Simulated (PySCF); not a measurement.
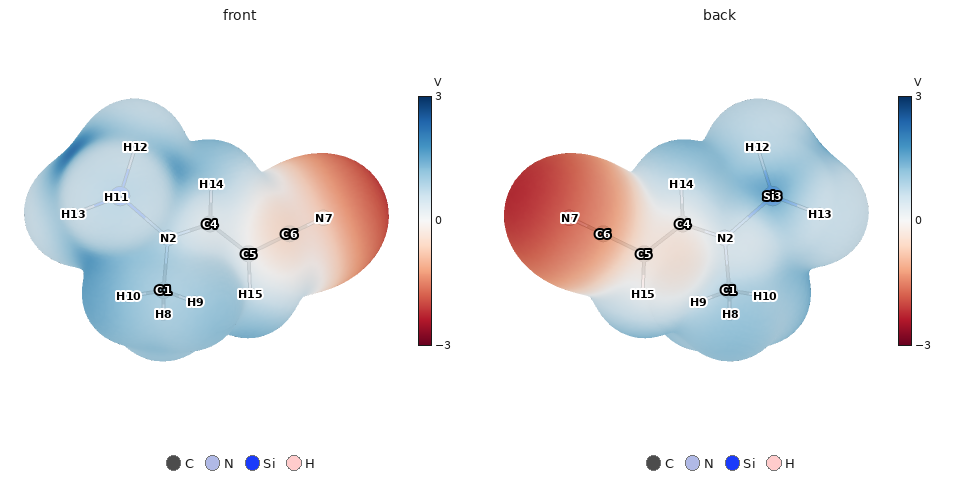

Figure. C4H8N2Si (SMILES CN([SiH3])/C=C/C#N). The molecular electrostatic potential painted on the density surface at 0.002 e/bohr³, seen from the front and from behind; the colour scale runs from red (negative) to blue (positive).

Geometry: GFN2-xTB.

Theory: wB97X-D/def2-SVPD, SCF density, gas phase (PySCF).

```xyz
15

C    -1.0885   -1.0555    0.6111
N    -0.5219    0.1445    0.0380
Si   -1.5939    1.3571   -0.6164
C     0.8323    0.2597    0.0443
C     1.7208   -0.6276    0.5314
C     3.0935   -0.3675    0.4658
N     4.2244   -0.1662    0.4178
H    -0.7371   -1.9419    0.0767
H    -0.8131   -1.1481    1.6648
H    -2.1722   -1.0138    0.5388
H    -2.4748    1.8018    0.4661
H    -0.7383    2.4265   -1.1112
H    -2.3766    0.7283   -1.6829
H     1.2001    1.1754   -0.3973
H     1.4408   -1.5647    0.9886
```

Q: Which sites attract a positive test charge, and which a negative one?

A: A positive charge is drawn to the negative regions and a negative charge to the positive ones. The most negative region (about −2.2 V) lies over N7, the most positive (about +2.0 V) over Si3. N7 is a likely acceptor of a hydrogen bond.

Run time: the TDDFT wB97X-D/def2-SVPD run behind this (15 atoms in its input) took 2 min of wall time on one thread of Intel Xeon at 2.5 GHz, with a peak memory of 0.87 GiB. The host was shared, so the time is rough.
